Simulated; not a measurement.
# CH₅BOSi: what the fields show

Input file:

```
crystal:
  periodic: [false, false, false]
  atoms:
    - {symbol: C, position_ang: [0.229606, 1.142058, -0.013065]}
    - {symbol: B, position_ang: [-0.656079, 0.160984, -0.837496]}
    - {symbol: O, position_ang: [1.024205, 0.524945, 0.788561]}
    - {symbol: Si, position_ang: [0.115128, -1.028141, 0.586342]}
    - {symbol: H, position_ang: [0.101659, -0.109801, -1.759354]}
    - {symbol: H, position_ang: [0.317810, 2.237137, 0.019069]}
    - {symbol: H, position_ang: [-1.770823, 0.428958, -1.176883]}
    - {symbol: H, position_ang: [1.117335, -2.117405, 0.422641]}
    - {symbol: H, position_ang: [-0.503825, -1.205097, 1.926940]}
basis:
  gaussian: {orbitals: def2-TZVPP}
hamiltonian: {xc: pbe0, dispersion: d4}
output: {orbitals: {seedname: orbitals}}
```

Run with:

```sh
dft run in.yaml --threads 2 --pin off --events-out ev --progress --plain --max-ram 4352MiB
```

Geometry: PBE0-D4/def2-TZVP.

Theory: RKS PBE0-D4/def2-TZVPP.

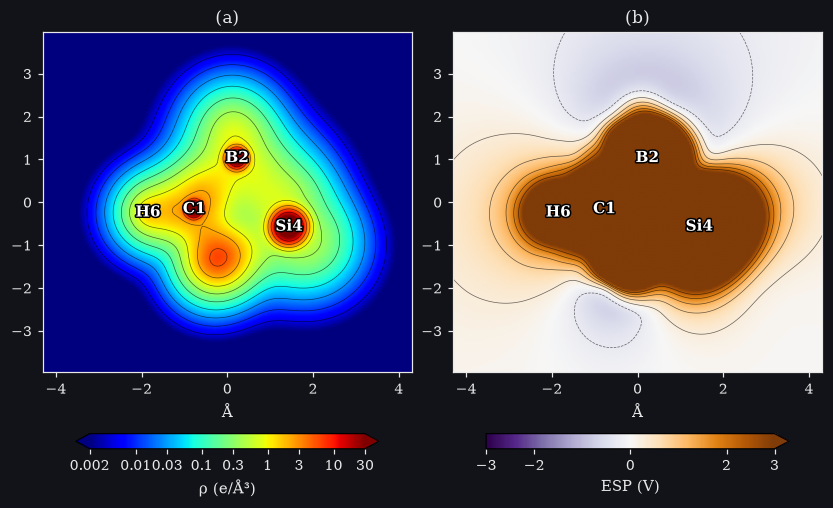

Figure 1. (a) electron density; (b) molecular electrostatic potential on the plane of atoms C1, B2 and Si4.

What does the map show?

Answer. The plane passes through C, B, Si and H nuclei.
C–B (1.56 Å): ρ is about 1.4 e/Å³ halfway.
Si–B (2.01 Å): ρ is about 0.73 e/Å³ halfway.
C–H (1.10 Å): ρ at the midpoint is about 2.1 e/Å³.
In this plane, outside the dense part of the molecule, the potential is most negative (−0.8 V) near H7, which lies off the plane.

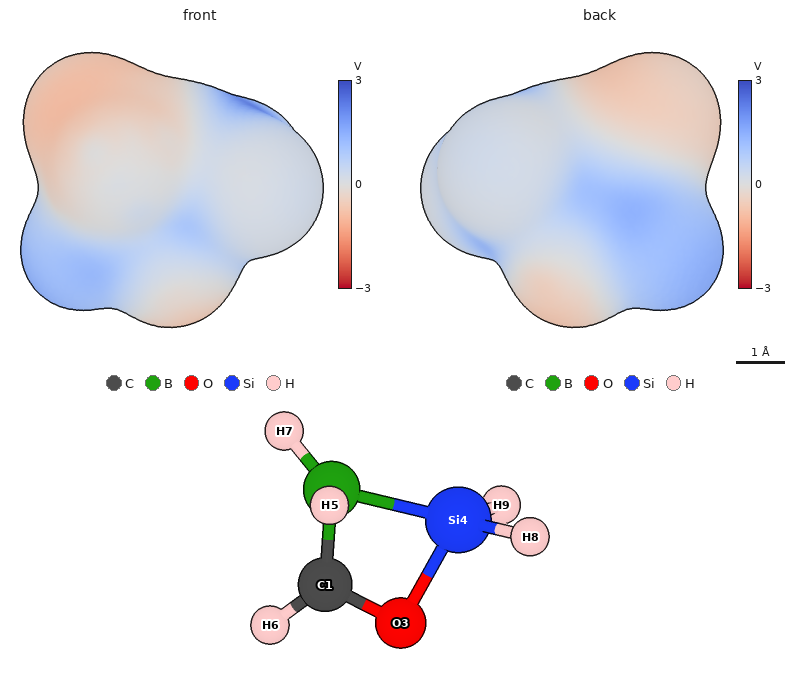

Figure 2. The molecular electrostatic potential painted on the density surface at 0.002 e/bohr³, seen from the front and from behind; red is negative and blue positive. The bare structure is drawn below in the same view.

Describe the electrostatic potential map.

Answer. The most negative region (about −0.9 V) lies over H7, the most positive (about +2.0 V) over Si4.

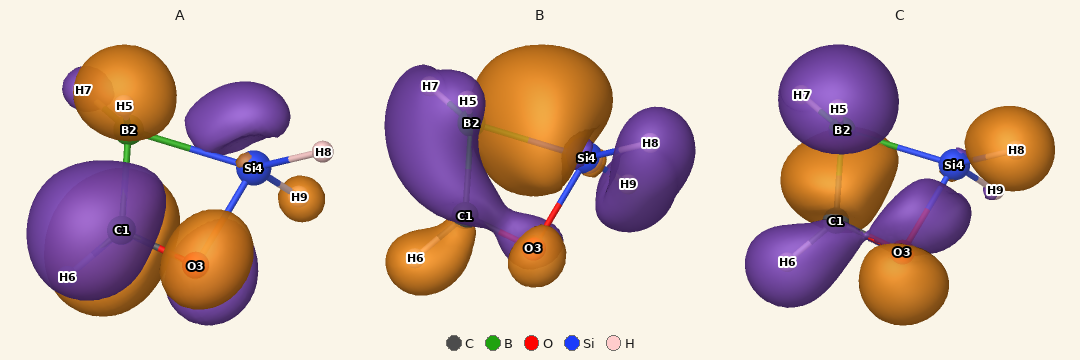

Figure 3. Three frontier orbitals at ±0.1 Å⁻³ᐟ² (orange and purple are the two phases), in no order.

Which picture is the HOMO−1, the HOMO and the LUMO?

Answer. C is the HOMO−1 (−8.84 eV). It lies mainly on O3 (about 25 %), C1 (about 20 %), B2 (about 20 %), H5 (about 10 %) and Si4 (about 10 %). B is the HOMO (−7.54 eV). It lies mainly on Si4 (about 35 %), B2 (about 30 %) and C1 (about 10 %). A is the LUMO (−2.19 eV). It lies mainly on C1 (about 50 %), O3 (about 20 %), B2 (about 10 %), Si4 (about 10 %) and H5 (about 5 %).

What is the HOMO–LUMO gap?

Answer. 5.35 eV between the orbital energies.

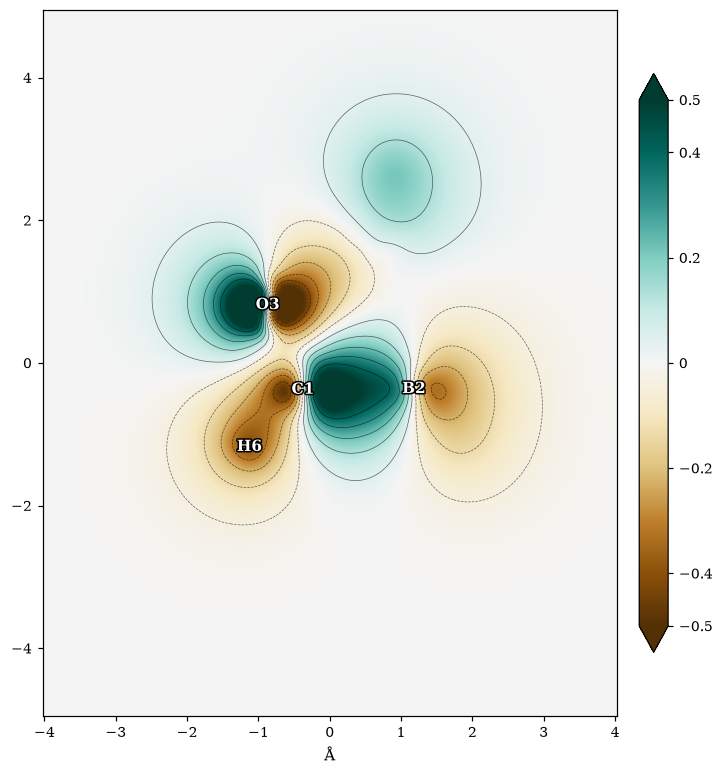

Figure 4. The HOMO−1 on the plane of atoms B2, C1 and O3 (values in Å⁻³ᐟ²; the overall sign is arbitrary).

Describe this orbital and give its energy.

Answer. It lies mainly on O3 (about 25 %), C1 (about 20 %), B2 (about 20 %), H5 (about 10 %) and Si4 (about 10 %). Its energy is −8.84 eV.

Run time: the PBE0-D4/def2-TZVPP run behind this (9 atoms in its input) took 2.9 s (wall time) on 2 threads of Arm Neoverse V1. The host was shared with other jobs. The program was a development build.
